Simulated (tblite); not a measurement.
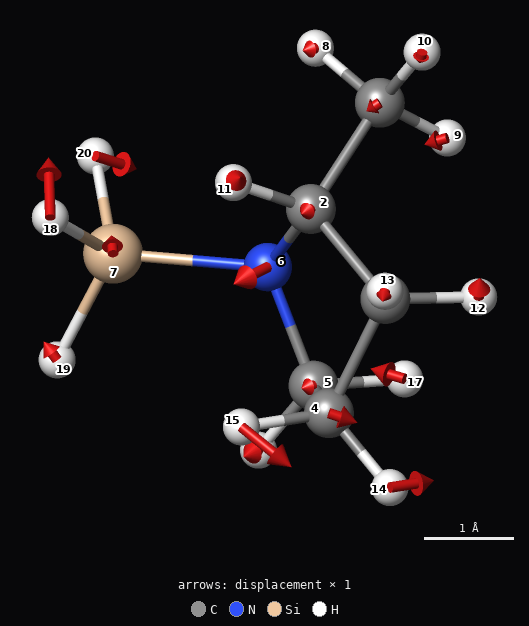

This is a relaxation of C5H13NSi. The starting structure is drawn; red arrows show the displacements, at their true length. The two geometries are superimposed by the best rigid fit.

Style: ball-and-stick. Shown at a tilt.

Method: GFN2-xTB geometry optimisation, gas phase in tblite. 

What happened in the run?

An H atom moves most after the best rigid fit: 0.84 Å. By element the largest moves are H 0.84 Å, N 0.60 Å, C 0.34 Å, Si 0.28 Å. Among the contacts that change: N–Si 1.769 → 1.708 Å, C–C 1.493 → 1.544 Å, C–H 1.126 → 1.091 Å, C–C 1.509 → 1.531 Å. Among the angles between lasting bonds that change: C–N–Si 114.1° → 124.9°, C–N–Si 115.5° → 125.0°, N–Si–H 106.7° → 115.4°. Among other motions, torsion angles change about C–C by about 25°. The energy falls by 52.1 kJ/mol in 102 geometry steps. Cost: 0.76 s on 1 thread of Arm Neoverse V1, with other jobs on the host.
